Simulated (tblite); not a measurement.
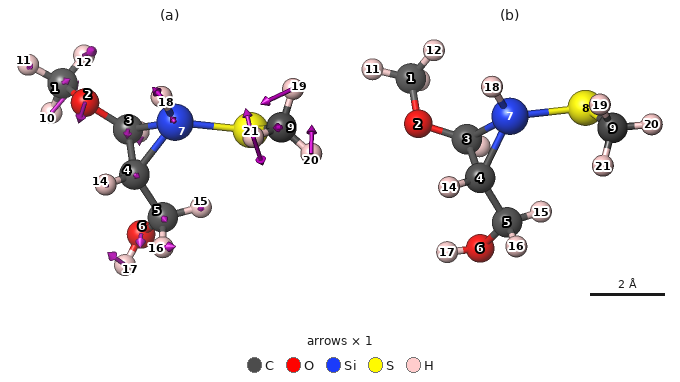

The structure of C5H12O2SSi before (left) and after (right) a relaxation, at one scale. The purple arrows give the displacements, at their true length.

A ball-and-stick model, seen at a tilt.

Computed with tblite, GFN2-xTB geometry optimisation, gas phase. 

> Summarise the run.

The largest move after the best rigid fit is that of an H atom, 1.20 Å. By element the largest moves are H 1.20 Å, O 0.71 Å, S 0.65 Å, C 0.32 Å, Si 0.24 Å. Some distances before and after: C–Si 1.845 → 1.890 Å, C–H 1.130 → 1.088 Å, C–O 1.364 → 1.404 Å, C–C 1.503 → 1.532 Å. Among the angles between lasting bonds that change: C–C–Si 112.4° → 123.8°, C–C–H 119.2° → 111.7°, Si–S–C 106.4° → 100.1°. Among other motions, torsion angles change about C–O by about 60°, C–O by about 60°, C–S by about 40°. After 145 geometry steps the energy has fallen by 15.9 kcal/mol.

The GFN2-xTB geometry optimisation behind this (21 atoms in its input) needed 4.7 s of wall time on one thread of Intel Xeon at 2.5 GHz, with a peak memory of 0.18 GiB. The host was shared with other jobs.
